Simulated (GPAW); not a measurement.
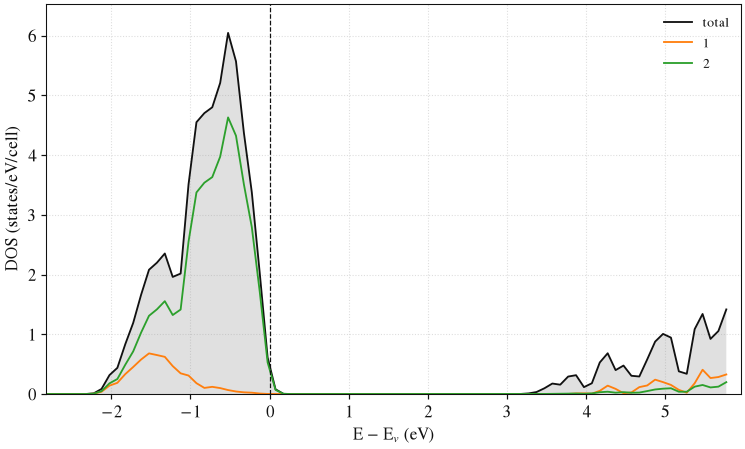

Density of states. Energies are counted from the top of the valence band. The partial curves are projected on the PAW projector functions; they sum to less than the total at higher energies, where shells that weren't projected contribute.

Calculation on rocksalt SrO, space group Fm-3m, 2 atoms in the primitive cell.

GPAW; PBE, GPAW PAW data sets (gpaw-data 1.2.1), no spin polarisation, no spin-orbit coupling, 8×8×8 k mesh in the self-consistent step, 600 eV cutoff, Fermi-Dirac smearing of 0.05 eV.

Q: Assign each number in the legend. The candidates: O p, Sr s.

A: 1 is Sr s; 2 is O p.

Q: Is there a gap at the Fermi level, and how wide?

A: There is a gap; over the k points computed it is 3.36 eV.

The density of states was taken on a 12×12×12 mesh with a broadening of 0.1 eV. Semilocal functionals such as this one usually understate gaps.

Time and hardware: the GPAW run behind this (2 atoms in its input) took 29 s (wall time) on one thread of Arm Neoverse V2. The host was shared with other jobs.
